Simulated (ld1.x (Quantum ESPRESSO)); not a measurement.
# Pseudopotential generation for Fr

Francium (Fr, Z = 87), core [Xe] 4f14 5d10, reference valence 6s2 6p6 7s1 7p0, valence charge 9. Level asked for: ultrasoft potential, PBE, scalar-relativistic, made with ld1.x (Quantum ESPRESSO) 7.5.

## The input
```
 &input
   title='Fr', zed=87., rel=1, dft='PBE', iswitch=3,
   config='[Rn] 6d-2 7s1 7p0',
   nld=3, rlderiv=4.60, eminld=-4.0, emaxld=5.0, deld=0.02
 /
 &inputp
   pseudotype=3, tm=.true., lloc=-1, rcloc=2.50,
   nlcc=.true., new_core_ps=.true., rcore=2.65,
   which_augfun='PSQ', rmatch_augfun_nc=.true.,
   file_pseudopw='Fr.UPF', file_wfcaegen='ae.wfc', file_wfcncgen='nc.wfc', file_beta='beta', file_chi='chi', file_wfcusgen='us.wfc'
 /
6
6S  1  0   2.00   0.00  2.35  3.10  0.0
7S  2  0   1.00   0.00  2.35  3.10  0.0
6P  2  1   6.00   0.00  3.15  4.25  0.0
7P  3  1   0.00   0.00  3.15  4.25  0.0
6D  3  2  -2.00   0.10  2.80  3.45  0.0
6D  3  2  -2.00   1.75  2.80  3.45  0.0
 &test
   configts(1)='6s2 6p6 7s1 7p0'
 /
```

Hardware: 1 CPU thread, shared host.

Run as:
```bash
ld1.x < Fr.in > Fr.out
```

## Log
```
     Program LD1 v.7.5
     --------------------------- All-electron run ----------------------------

     Fr
     scalar relativistic calculation

     atomic number is 87.00
     dft =PBE   lsd =0 sic =0 latt =0  beta=0.20 tr2=1.0E-14
     Exchange-correlation= PBE
                           (   1   4   3   4   0   0   0)
     mesh =1287 r(mesh) = 100.39294 a.u. xmin = -7.00 dx = 0.01250
     1 Ry =  13.60569312 eV, c = 137.03599908

     n l     nl                  e(Ry)          e(Ha)          e(eV)
     1 0     1S 1( 2.00)     -7454.2557     -3727.1278   -101420.3152
     2 0     2S 1( 2.00)     -1363.6448      -681.8224    -18553.3321
     2 1     2P 1( 6.00)     -1152.1225      -576.0612    -15675.4247
     3 0     3S 1( 2.00)      -336.3703      -168.1851     -4576.5508
     3 1     3P 1( 6.00)      -276.7859      -138.3930     -3765.8646
     4 0     4S 1( 2.00)       -81.3830       -40.6915     -1107.2723
     4 1     4P 1( 6.00)       -61.8903       -30.9452      -842.0611
     3 2     3D 1(10.00)      -220.7715      -110.3858     -3003.7498
     5 0     5S 1( 2.00)       -16.3009        -8.1504      -221.7846
     5 1     5P 1( 6.00)       -10.5502        -5.2751      -143.5433
     4 2     4D 1(10.00)       -40.8189       -20.4095      -555.3701
     6 0     6S 1( 2.00)        -2.0914        -1.0457       -28.4553
     5 2     5D 1(10.00)        -4.2350        -2.1175       -57.6198
     4 3     4F 1(14.00)       -17.9464        -8.9732      -244.1736
     6 1     6P 1( 6.00)        -0.8972        -0.4486       -12.2075
     7 0     7S 1( 1.00)        -0.1594        -0.0797        -2.1693
     7 1     7P 1( 0.00)        -0.0445        -0.0223        -0.6055

     final scf error:  1.7E-15 reached in  26 iterations

     Etot =  -48517.208602 Ry,  -24258.604301 Ha, -660110.251428 eV

     Ekin =   55907.774861 Ry,   27953.887430 Ha,  760664.027947 eV
     Encl = -121919.753412 Ry,  -60959.876706 Ha,-1658802.750553 eV
     Eh   =   18350.519882 Ry,    9175.259941 Ha,  249671.542162 eV
     Exc  =    -855.749933 Ry,    -427.874967 Ha,  -11643.070984 eV

     normalization and overlap integrals

     s(1S/1S) =  1.000000  <r> =   0.0148  <r2> =    0.0003  r(max) =   0.0090
     s(2S/2S) =  1.000000  <r> =   0.0622  <r2> =    0.0046  r(max) =   0.0528
     s(2P/2P) =  1.000000  <r> =   0.0572  <r2> =    0.0040  r(max) =   0.0443
     s(3S/3S) =  1.000000  <r> =   0.1604  <r2> =    0.0295  r(max) =   0.1491
     s(3P/3P) =  1.000000  <r> =   0.1635  <r2> =    0.0310  r(max) =   0.1491
     s(4S/4S) =  1.000000  <r> =   0.3501  <r2> =    0.1382  r(max) =   0.3317
     s(4P/4P) =  1.000000  <r> =   0.3751  <r2> =    0.1597  r(max) =   0.3531
     s(3D/3D) =  1.000000  <r> =   0.1484  <r2> =    0.0258  r(max) =   0.1220
     s(5S/5S) =  1.000000  <r> =   0.7497  <r2> =    0.6284  r(max) =   0.7023
     s(5P/5P) =  1.000000  <r> =   0.8475  <r2> =    0.8070  r(max) =   0.7859
     s(4D/4D) =  1.000000  <r> =   0.3914  <r2> =    0.1764  r(max) =   0.3576
     s(6S/6S) =  1.000000  <r> =   1.7622  <r2> =    3.4830  r(max) =   1.5826
     s(5D/5D) =  1.000000  <r> =   1.0341  <r2> =    1.2213  r(max) =   0.9018
     s(4F/4F) =  1.000000  <r> =   0.3972  <r2> =    0.1863  r(max) =   0.3156
     s(6P/6P) =  1.000000  <r> =   2.2592  <r2> =    5.7989  r(max) =   1.9330
     s(7S/7S) =  1.000000  <r> =   5.5138  <r2> =   34.7146  r(max) =   4.5795
     s(7P/7P) =  1.000000  <r> =   8.5605  <r2> =   84.0923  r(max) =   7.0048

     ------------------------ End of All-electron run ------------------------

     --------------------- Generating US pseudopotential ---------------------

      Generating local potential from pseudized AE potential:
      Matching radius rcloc =   2.5000

      Local pseudo, rcloc= 2.482 Estimated cut-off energy=     4.08 Ry

      Computing core charge for nlcc:

       r > 2.68 : true rho core
      Core charge pseudized with two Bessel functions
      Integrated core pseudo-charge :   1.22
      Wfc-us  6S rcutus= 3.108  Estimated cut-off energy=     5.87 Ry
      Wfc-us  7S rcutus= 3.108  Estimated cut-off energy=    11.90 Ry
      Wfc-us  6P rcutus= 4.302  Estimated cut-off energy=     4.75 Ry
      Wfc-us  7P rcutus= 4.302  Estimated cut-off energy=     8.90 Ry
      Wfc-us  6D rcutus= 3.435  Estimated cut-off energy=     9.47 Ry
      Wfc-us  6D rcutus= 3.435  Estimated cut-off energy=    16.91 Ry

     Q pseudized with Bessel functions
     Expected ecutrho=      56.1206 due to l1=  0   l2=  2

 %%%%%%%%%%%%%%%%%%%%%%%%%%%%%%%%%%%%%%%%%%%%%%%%%%%%%%%%%%%%%%%%%%%%%%%%%%%%%%
     Error in routine chargeps (1):
     negative rho
 %%%%%%%%%%%%%%%%%%%%%%%%%%%%%%%%%%%%%%%%%%%%%%%%%%%%%%%%%%%%%%%%%%%%%%%%%%%%%%

     stopping ...
```

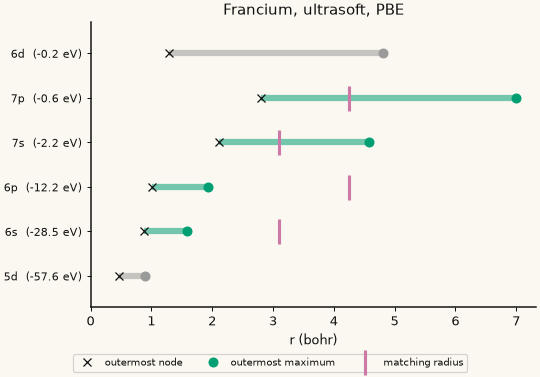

Figure 1. Outer shells of the all-electron reference atom: each bar runs from the outermost node (or the nucleus) to the outermost maximum of u(r); the tick is the radius chosen for the pseudo-wave. Shells without a tick have no pseudo-wave of their own. Levels, nodes and maxima are from ld1.x, scalar-relativistic.

- Radii against the shells: 6s: 3.10 bohr, outside the maximum; 6p: 4.25 bohr, outside the maximum; 7s: 3.10 bohr, between node and maximum; 7p: 4.25 bohr, between node and maximum.

## Outcome

- outcome: ended with an error

## What went wrong

The generator stopped with the message “chargeps: negative rho”. In words: the spherical valence density built from the smooth waves and the augmentation charge turned negative at some radius.

Time and hardware: the calculation behind this lasted 0.14 s of wall time on one thread (processor not recorded).
